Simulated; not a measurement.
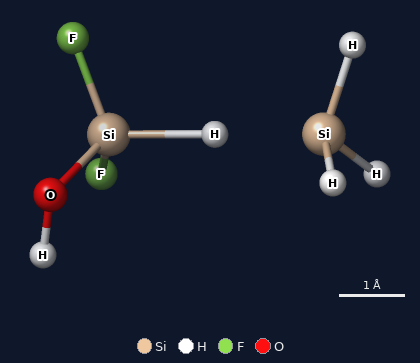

**Figure 1.** The structure as given in the input (ball-and-stick view, seen at a tilt). Bond lengths as drawn: F–Si 1.59 Å, H–O 1.01 Å, H–Si 1.46 to 1.71 Å and O–Si 1.68 Å.

Si2H5OF2: geometry relaxation

- system: Si2H5OF2, multiplicity 2
- method: UHF/def2-SVP

The input holds or restrains some coordinates. It belongs to a series of runs on one base structure; here: pulled along the bonds that form and break, towards end A.

### Input
```yaml
crystal:
  periodic: [false, false, false]
  atoms:
    - { symbol: Si, position_ang: [0.0, 0.0, 0.0] }
    - { symbol: H, position_ang: [0.0, 0.0, 1.71] }
    - { symbol: F, position_ang: [1.4994, 0.0, -0.5295] }
    - { symbol: O, position_ang: [-0.7913, 1.3709, -0.5594] }
    - { symbol: H, position_ang: [-1.7491, 1.1401, -0.7818] }
    - { symbol: F, position_ang: [-0.7489, -1.2974, -0.5295] }
    - { symbol: Si, position_ang: [0.0, 0.0, 3.47] }
    - { symbol: H, position_ang: [-0.7436, -1.1581, 3.9574] }
    - { symbol: H, position_ang: [1.3747, -0.0649, 3.9574] }
    - { symbol: H, position_ang: [-0.6311, 1.223, 3.9574] }
magnetization:
  spin_polarized: true
  initial_magnetization: 1
basis:
  gaussian: { orbitals: def2-SVP }
hamiltonian:
  xc: hf
relax:
  f_tol: 0.15
  max_steps: 25
  restrain:
    - { distance: [1, 6], at: 2.66, k: 30.0 }
    - { distance: [0, 1], at: 1.46, k: 30.0 }
```

Machine: 2 threads of Arm Neoverse V1, 24 GiB of memory available, shared host.

Launched with:
```bash
dft run input.yaml --threads 2 --pin off --max-ram 3072MiB --backend cpu --events-out ev --progress --plain --runs-dir out
```

### The program's output
```
The last accepted step is kept in [file] (removed where the run ends without a failure and the disk answers)
Engine: dft, aarch64-unknown-linux-gnu
Functional definition: HF
  exchange = exact_x
  correlation = 0
1035 factors; integrals over basis functions are off by at most 5.8e-4 eV
mean field evaluation 1: about -23239.2721 eV, gradient 3.1e1 eV
mean field evaluation 2: about -23239.2905 eV, gradient 3.1e1 eV
mean field evaluation 4: about -23243.4019 eV, gradient 2.5e0 eV
mean field evaluation 8: about -23243.4909 eV, gradient 1.6e-1 eV
mean field -23243.49132487 eV, -854.1825511848 hartree, gradient 4.9e-5 eV, S^2 0.773162; 0 other end points of the search recorded, 0 dependent functions left out
the calculation of the forces begins
reference -23243.49132487 eV, -854.1825511848 hartree; 30, 29 occupied and 73, 74 virtual orbitals, 1035 factors
relax step   1: F+E_penalty+E_count = -23243.49132487 eV  Δ(F+E_penalty+E_count) = +0.000e0 eV  max|allowed force component| = 2.787e0 eV/Å  E_restraint = 13.08750000 eV  max|allowed force component, restraints' pulls added| = 3.540e1 eV/Å  Δτ_max = 0.0000 Å  (42 SCF iters, accepted)
  distance H 1 - Si 6 = 1.7600 Å
  distance Si 0 - H 1 = 1.7100 Å
these checks for a lower state are left out or cut short: starts, cluster_reference, orbital_swaps, neighbouring_geometries, increment
1035 factors; integrals over basis functions are off by at most 6.9e-4 eV
mean field evaluation 16: about -23244.0008 eV, gradient 2.5e-1 eV
mean field -23244.00104903 eV, -854.2012832020 hartree, gradient 2.5e-5 eV, S^2 0.761303; 0 other end points of the search recorded, 0 dependent functions left out
[... from here on the field's lines of each further geometry are left out, up to the last ...]
relax step   2: F+E_penalty+E_count = -23244.00104903 eV  Δ(F+E_penalty+E_count) = -5.097e-1 eV  max|allowed force component| = 1.865e0 eV/Å  E_restraint = 4.35281943 eV  max|allowed force component, restraints' pulls added| = 1.907e1 eV/Å  Δτ_max = 0.1950 Å  (42 SCF iters, accepted)
relax step   3: F+E_penalty+E_count = -23244.18227640 eV  Δ(F+E_penalty+E_count) = -1.812e-1 eV  max|allowed force component| = 1.650e0 eV/Å  E_restraint = 0.49840482 eV  max|allowed force component, restraints' pulls added| = 4.594e0 eV/Å  Δτ_max = 0.1925 Å  (39 SCF iters, accepted)
relax step   4: F+E_penalty+E_count = -23244.51597704 eV  Δ(F+E_penalty+E_count) = -3.337e-1 eV  max|allowed force component| = 5.447e-1 eV/Å  E_restraint = 0.00042654 eV  max|allowed force component, restraints' pulls added| = 7.185e-1 eV/Å  Δτ_max = 0.1958 Å  (38 SCF iters, accepted)
relax step   5: F+E_penalty+E_count = -23244.68832445 eV  Δ(F+E_penalty+E_count) = -1.723e-1 eV  max|allowed force component| = 7.517e-1 eV/Å  E_restraint = 0.00373710 eV  max|allowed force component, restraints' pulls added| = 6.452e-1 eV/Å  Δτ_max = 0.2000 Å  (36 SCF iters, accepted)
relax step   6: F+E_penalty+E_count = -23244.70226736 eV  Δ(F+E_penalty+E_count) = -1.394e-2 eV  max|allowed force component| = 4.745e-1 eV/Å  E_restraint = 0.00507346 eV  max|allowed force component, restraints' pulls added| = 3.098e-1 eV/Å  Δτ_max = 0.0219 Å  (38 SCF iters, accepted)
relax step   7: F+E_penalty+E_count = -23244.71721487 eV  Δ(F+E_penalty+E_count) = -1.495e-2 eV  max|allowed force component| = 4.957e-1 eV/Å  E_restraint = 0.00440963 eV  max|allowed force component, restraints' pulls added| = 4.843e-1 eV/Å  Δτ_max = 0.1062 Å  (37 SCF iters, accepted)
relax step   8: F+E_penalty+E_count = -23244.71722396 eV  Δ(F+E_penalty+E_count) = -9.082e-6 eV  max|allowed force component| = 5.907e-1 eV/Å  E_restraint = 0.00436050 eV  max|allowed force component, restraints' pulls added| = 5.907e-1 eV/Å  Δτ_max = 0.0084 Å  (39 SCF iters, accepted)
relax step   9: F+E_penalty+E_count = -23244.73721298 eV  Δ(F+E_penalty+E_count) = -1.999e-2 eV  max|allowed force component| = 4.803e-1 eV/Å  E_restraint = 0.00503766 eV  max|allowed force component, restraints' pulls added| = 4.086e-1 eV/Å  Δτ_max = 0.1652 Å  (35 SCF iters, accepted)
relax step  10: F+E_penalty+E_count = -23244.73975998 eV  Δ(F+E_penalty+E_count) = -2.547e-3 eV  max|allowed force component| = 6.360e-1 eV/Å  E_restraint = 0.00434640 eV  max|allowed force component, restraints' pulls added| = 6.360e-1 eV/Å  Δτ_max = 0.0331 Å  (38 SCF iters, accepted)
relax step  11: F+E_penalty+E_count = -23244.76781086 eV  Δ(F+E_penalty+E_count) = -2.805e-2 eV  max|allowed force component| = 5.080e-1 eV/Å  E_restraint = 0.00374120 eV  max|allowed force component, restraints' pulls added| = 1.549e-1 eV/Å  Δτ_max = 0.2000 Å  (38 SCF iters, accepted)
relax step  12: F+E_penalty+E_count = -23244.77559432 eV  Δ(F+E_penalty+E_count) = -7.783e-3 eV  max|allowed force component| = 9.761e-1 eV/Å  E_restraint = 0.00607727 eV  max|allowed force component, restraints' pulls added| = 9.761e-1 eV/Å  Δτ_max = 0.1972 Å  (36 SCF iters, accepted)
relax step  13: F+E_penalty+E_count = -23244.81593510 eV  Δ(F+E_penalty+E_count) = -4.034e-2 eV  max|allowed force component| = 4.732e-1 eV/Å  E_restraint = 0.00535874 eV  max|allowed force component, restraints' pulls added| = 1.133e-1 eV/Å  Δτ_max = 0.2000 Å  (37 SCF iters, accepted)
relax step  14: F+E_penalty+E_count = -23244.83358146 eV  Δ(F+E_penalty+E_count) = -1.765e-2 eV  max|allowed force component| = 8.053e-1 eV/Å  E_restraint = 0.00569663 eV  max|allowed force component, restraints' pulls added| = 2.840e-1 eV/Å  Δτ_max = 0.1958 Å  (37 SCF iters, accepted)
relax step  15: F+E_penalty+E_count = -23244.84284025 eV  Δ(F+E_penalty+E_count) = -9.259e-3 eV  max|allowed force component| = 4.617e-1 eV/Å  E_restraint = 0.00458562 eV  max|allowed force component, restraints' pulls added| = 3.942e-1 eV/Å  Δτ_max = 0.1936 Å  (38 SCF iters, accepted)
relax step  16: F+E_penalty+E_count = -23244.86938928 eV  Δ(F+E_penalty+E_count) = -2.655e-2 eV  max|allowed force component| = 4.678e-1 eV/Å  E_restraint = 0.00725297 eV  max|allowed force component, restraints' pulls added| = 2.382e-1 eV/Å  Δτ_max = 0.2000 Å  (37 SCF iters, accepted)
the calculation of the forces begins
reference -23244.87248099 eV, -854.2333077358 hartree; 30, 29 occupied and 73, 74 virtual orbitals, 1035 factors
relax step  17: F+E_penalty+E_count = -23244.87248099 eV  Δ(F+E_penalty+E_count) = -3.092e-3 eV  max|allowed force component| = 3.955e-1 eV/Å  E_restraint = 0.00266381 eV  max|allowed force component, restraints' pulls added| = 1.282e-1 eV/Å  Δτ_max = 0.0783 Å  (38 SCF iters, accepted)
  distance H 1 - Si 6 = 2.6730 Å
  distance Si 0 - H 1 = 1.4569 Å
1035 factors; integrals over basis functions are off by at most 7.9e-4 eV
mean field evaluation 128: about -23241.0815 eV, gradient 3.0e1 eV
```

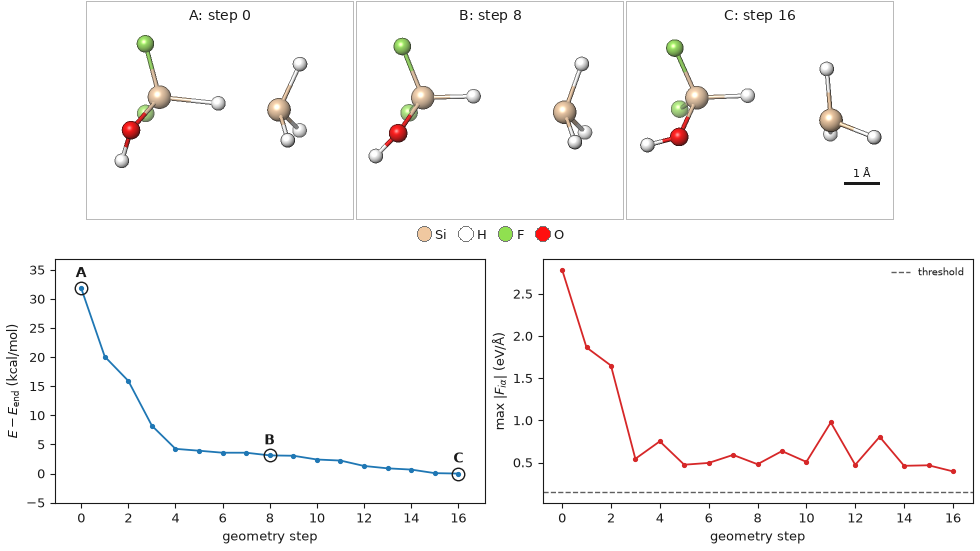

**Figure 2.** Frames of the restrained relaxation (ball-and-stick view, seen at a tilt) above the curves, on which the letters mark them (the first geometry is step 0 here and step 1 in the log).

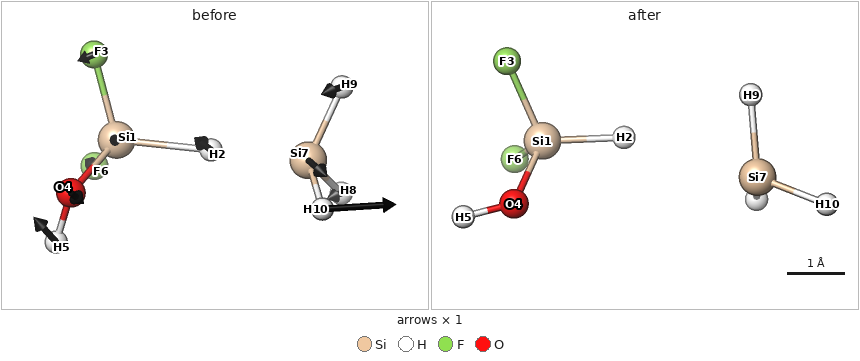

**Figure 3.** Before (left) and after (right) the restrained relaxation, at one scale (ball-and-stick view, seen at a tilt). The black arrows give the displacements, at true length. H10 moves most after the best rigid fit: 1.33 Å. By element the largest moves are H 1.33 Å, Si 0.61 Å, O 0.41 Å, F 0.33 Å. Distances before and after: Si1–H2 1.710 → 1.457 Å, Si1–O4 1.679 → 1.610 Å, O4–H5 1.010 → 0.945 Å, Si7–H10 1.460 → 1.483 Å. Among the angles that change: Si1–O4–H5 109.5° → 124.4°, F3–Si1–F6 109.5° → 105.3°. Over 16 geometry steps the energy falls by 31.9 kcal/mol. The largest force component goes from 2.8 to 0.4 eV/Å. (Atoms are counted from 1 in the order of the input.)

```
mean field -23244.87248099 eV, -854.2333077358 hartree, gradient 3.1e-5 eV, S^2 0.753917; 1 other end points of the search recorded, 0 dependent functions left out
the calculation of the forces begins
reference -23244.87248099 eV, -854.2333077358 hartree; 30, 29 occupied and 73, 74 virtual orbitals, 1035 factors
Total energy: -23244.87248099 eV, -854.2333077358 hartree
Atom 0 at    -0.056869    -0.167504    -0.094941 Å, force     0.097578    -0.116070     0.170364 eV/Å
Atom 1 at     0.134905    -0.336344     1.339348 Å, force     0.045775    -0.097406    -0.395541 eV/Å
Atom 2 at     1.344153     0.045326    -0.824693 Å, force    -0.017685    -0.010953    -0.005481 eV/Å
Atom 3 at    -1.028805     1.092049    -0.341366 Å, force    -0.109318     0.128157    -0.081187 eV/Å
Atom 4 at    -1.310767     1.390763    -1.192082 Å, force     0.008409    -0.006140     0.004070 eV/Å
Atom 5 at    -0.668794    -1.491024    -0.738893 Å, force     0.012551     0.015628    -0.006368 eV/Å
Atom 6 at    -0.192144     0.385623     3.892088 Å, force    -0.024688     0.069335     0.341646 eV/Å
Atom 7 at    -0.824326    -0.945792     3.733475 Å, force     0.015430     0.024050    -0.015062 eV/Å
Atom 8 at     1.265397     0.312763     3.631723 Å, force    -0.029584    -0.003033    -0.010284 eV/Å
Atom 9 at    -0.452650     0.927740     5.247340 Å, force     0.001532    -0.003568    -0.002155 eV/Å
Dipole moment:    -0.194583     0.244268    -0.085736 e Å
```

### Trajectory as extended XYZ (Å, eV, eV/Å), 11 of the 17 frames kept, from step=1 to step=17
```
10
Properties=species:S:1:pos:R:3:forces:R:3 step=1 energy=-23243.49132
Si    0.0000    0.0000    0.0000   -0.4141   1.7717   0.3905
H     0.0000    0.0000    1.7100    0.0676  -0.1410  -0.8957
F     1.4994    0.0000   -0.5295    0.0279  -0.0523  -0.2602
O    -0.7913    1.3709   -0.5594   -2.3011  -2.3395  -0.3762
H    -1.7491    1.1401   -0.7818    2.7871   1.0025   0.5241
F    -0.7489   -1.2974   -0.5295   -0.1576  -0.2778  -0.3690
Si    0.0000    0.0000    3.4700    0.0095   0.0481   0.6802
H    -0.7436   -1.1581    3.9574   -0.2713  -0.4181   0.0991
H     1.3747   -0.0649    3.9574    0.4839  -0.0275   0.0931
H    -0.6311    1.2230    3.9574   -0.2318   0.4339   0.1140
10
Properties=species:S:1:pos:R:3:forces:R:3 step=3 energy=-23244.18228
Si   -0.0077    0.0187   -0.0424   -0.1660   0.6339  -1.4902
H     0.0057   -0.0072    1.3333    0.1305  -0.1474   1.6500
F     1.4979    0.0021   -0.5473   -0.1218   0.0442  -0.3242
O    -0.8141    1.3421   -0.5787    0.0756  -0.8885  -0.1623
H    -1.7227    1.1569   -0.7821    0.0760   0.3573  -0.1293
F    -0.7485   -1.2998   -0.5449    0.0109  -0.0036  -0.3156
Si   -0.0001    0.0006    3.8315    0.0121  -0.0079  -0.2588
H    -0.7744   -1.2058    3.9943   -0.3156  -0.4793   0.3444
H     1.4315   -0.0677    3.9939    0.5707  -0.0253   0.3384
H    -0.6576    1.2738    3.9946   -0.2722   0.5166   0.3477
10
Properties=species:S:1:pos:R:3:forces:R:3 step=4 energy=-23244.51598
Si   -0.0085    0.0190   -0.1669    0.0024   0.2562   0.5447
H     0.0518   -0.0444    1.2947    0.0604  -0.0488  -0.4947
F     1.4774    0.0152   -0.7278   -0.0975   0.0518  -0.1966
O    -0.8204    1.3332   -0.6872    0.0241  -0.5303  -0.0792
H    -1.7351    1.1774   -0.8786    0.0150   0.2762  -0.1183
F    -0.7540   -1.2895   -0.6908    0.0061  -0.0133  -0.1782
Si    0.0000    0.0010    3.9506   -0.0141   0.0070  -0.5165
H    -0.7866   -1.2232    4.1865    0.0399   0.0620   0.3464
H     1.4536   -0.0682    4.1822   -0.0711   0.0044   0.3421
H    -0.6683    1.2932    4.1891    0.0348  -0.0652   0.3501
10
Properties=species:S:1:pos:R:3:forces:R:3 step=6 energy=-23244.70227
Si   -0.0167    0.0186   -0.2248    0.0269   0.1182   0.0236
H     0.0720   -0.0653    1.2313    0.0163  -0.0087  -0.4460
F     1.4530    0.0311   -0.8274   -0.0160   0.0262  -0.0473
O    -0.8255    1.3238   -0.7582   -0.0541  -0.3098   0.0754
H    -1.7361    1.1981   -0.9846    0.0394   0.1937  -0.0877
F    -0.7563   -1.2842   -0.7747   -0.0023  -0.0293  -0.0140
Si    0.0031   -0.0007    3.9080   -0.0080   0.0076   0.4745
H    -0.7571   -1.1914    4.3615    0.0176   0.0286   0.0069
H     1.4170   -0.0685    4.3507   -0.0340   0.0020   0.0024
H    -0.6433    1.2521    4.3702    0.0142  -0.0284   0.0121
10
Properties=species:S:1:pos:R:3:forces:R:3 step=7 energy=-23244.71722
Si   -0.0204    0.0118   -0.2162   -0.0811   0.1498   0.0488
H     0.1040   -0.0524    1.2372    0.0436  -0.0208  -0.4405
F     1.4349    0.0515   -0.8558   -0.0530  -0.0451  -0.0483
O    -0.8552    1.3108   -0.7155    0.4843  -0.1764   0.2357
H    -1.7141    1.2356   -1.0816   -0.4352   0.0049  -0.2514
F    -0.7512   -1.3112   -0.7346    0.0599   0.0796  -0.0398
Si   -0.0033   -0.0061    3.9118   -0.0285   0.0068   0.4957
H    -0.7604   -1.1938    4.3777    0.0150   0.0184   0.0005
H     1.4143   -0.0788    4.3396   -0.0153  -0.0004  -0.0057
H    -0.6385    1.2462    4.3893    0.0103  -0.0168   0.0049
10
Properties=species:S:1:pos:R:3:forces:R:3 step=9 energy=-23244.73721
Si   -0.0326    0.0139   -0.1880    0.0272   0.0199  -0.2062
H     0.1467   -0.0801    1.2555    0.0136   0.0636  -0.4178
F     1.3958    0.0809   -0.8900   -0.0138  -0.0858   0.0241
O    -0.9050    1.2982   -0.6423   -0.4086  -0.0332  -0.1120
H    -1.6431    1.2377   -1.2398    0.3744   0.0263   0.2295
F    -0.7555   -1.3060   -0.7231    0.0392  -0.0059  -0.0128
Si   -0.0211    0.0018    3.9271   -0.0274   0.0068   0.4803
H    -0.7587   -1.1922    4.4014   -0.0082  -0.0147   0.0064
H     1.4116   -0.0844    4.2937    0.0150  -0.0012  -0.0137
H    -0.6280    1.2438    4.4575   -0.0112   0.0242   0.0223
10
Properties=species:S:1:pos:R:3:forces:R:3 step=11 energy=-23244.76781
Si   -0.0187    0.0002   -0.1747    0.0382   0.0193   0.0400
H     0.2168   -0.0478    1.2658    0.0718  -0.0271  -0.5080
F     1.3668    0.0603   -0.9585    0.0122   0.0283   0.0047
O    -0.9503    1.2694   -0.5421   -0.1549  -0.0590  -0.1141
H    -1.5471    1.2711   -1.2781    0.1468   0.0387   0.0913
F    -0.7222   -1.3402   -0.6782   -0.0456  -0.0245   0.0121
Si   -0.1031    0.0289    3.9212   -0.0623   0.0345   0.4666
H    -0.7657   -1.1983    4.4234    0.0131  -0.0010   0.0070
H     1.3702   -0.0659    4.0763   -0.0489   0.0105  -0.0251
H    -0.6365    1.2360    4.5970    0.0295  -0.0196   0.0255
10
Properties=species:S:1:pos:R:3:forces:R:3 step=12 energy=-23244.77559
Si   -0.0159   -0.0140   -0.1631    0.0436  -0.0428   0.0577
H     0.2529   -0.0565    1.2706    0.0618  -0.0358  -0.4880
F     1.3476    0.0659   -0.9841    0.0004   0.0751   0.0032
O    -0.9852    1.2372   -0.4925   -0.5299   0.0291  -0.9761
H    -1.4633    1.3071   -1.3268    0.5588  -0.0378   0.9341
F    -0.6964   -1.3702   -0.6550   -0.0521  -0.0247   0.0286
Si   -0.1806    0.0597    3.9129    0.1501   0.1575   0.7522
H    -0.7557   -1.2017    4.4490    0.0048   0.0499  -0.0719
H     1.3155   -0.0379    3.8888   -0.3195   0.0434  -0.0721
H    -0.6090    1.2239    4.7522    0.0820  -0.2139  -0.1677
10
Properties=species:S:1:pos:R:3:forces:R:3 step=14 energy=-23244.83358
Si   -0.0446   -0.0813   -0.1406   -0.0420   0.0950   0.0315
H     0.1610   -0.1624    1.3016    0.0374  -0.0586  -0.4454
F     1.3498    0.0790   -0.8975   -0.0366  -0.0698   0.0268
O    -1.0133    1.1669   -0.4836    0.0153  -0.0686   0.0618
H    -1.3597    1.3416   -1.3449    0.0178   0.0033  -0.0136
F    -0.6821   -1.4377   -0.6854    0.0540   0.0072  -0.0163
Si   -0.2005    0.2267    3.9279   -0.1363   0.0558   0.8053
H    -0.7704   -1.1370    4.1396    0.0094   0.1931  -0.0995
H     1.2613    0.1116    3.7241    0.0262   0.0633  -0.0665
H    -0.4916    1.1062    5.1107    0.0550  -0.2207  -0.2840
10
Properties=species:S:1:pos:R:3:forces:R:3 step=15 energy=-23244.84284
Si   -0.0576   -0.1069   -0.1121   -0.0148   0.0626   0.0564
H     0.1211   -0.2014    1.3327    0.0176  -0.0688  -0.4405
F     1.3523    0.0642   -0.8381   -0.0386  -0.0604   0.0230
O    -1.0212    1.1429   -0.4599   -0.0741   0.0041  -0.1679
H    -1.3257    1.3459   -1.3347    0.0883  -0.0496   0.1996
F    -0.6761   -1.4599   -0.6868    0.0487   0.0197  -0.0034
Si   -0.1827    0.2763    3.9496   -0.2715   0.0500   0.4617
H    -0.8102   -1.0915    3.9558    0.2374   0.3942   0.0440
H     1.2687    0.2095    3.6245   -0.1581  -0.0147   0.1467
H    -0.4585    1.0345    5.2212    0.1652  -0.3372  -0.3194
10
Properties=species:S:1:pos:R:3:forces:R:3 step=17 energy=-23244.87248
Si   -0.0569   -0.1675   -0.0949    0.0976  -0.1161   0.1704
H     0.1349   -0.3363    1.3393    0.0458  -0.0974  -0.3955
F     1.3442    0.0453   -0.8247   -0.0177  -0.0110  -0.0055
O    -1.0288    1.0920   -0.3414   -0.1093   0.1282  -0.0812
H    -1.3108    1.3908   -1.1921    0.0084  -0.0061   0.0041
F    -0.6688   -1.4910   -0.7389    0.0126   0.0156  -0.0064
Si   -0.1921    0.3856    3.8921   -0.0247   0.0693   0.3416
H    -0.8243   -0.9458    3.7335    0.0154   0.0240  -0.0151
H     1.2654    0.3128    3.6317   -0.0296  -0.0030  -0.0103
H    -0.4526    0.9277    5.2473    0.0015  -0.0036  -0.0022
```

### Results in brief

- outcome: converged under the restraints of the input
- total energy: −23244.8725 eV
- mean-field energy: −23244.8725 eV
- ⟨S²⟩: 0.754
- largest force (length of the vector) at the end, held atoms and coordinates included: 0.410 eV/Å
- wall time: 29 s (CPU time 55 s)
- peak memory: 0.26 GiB
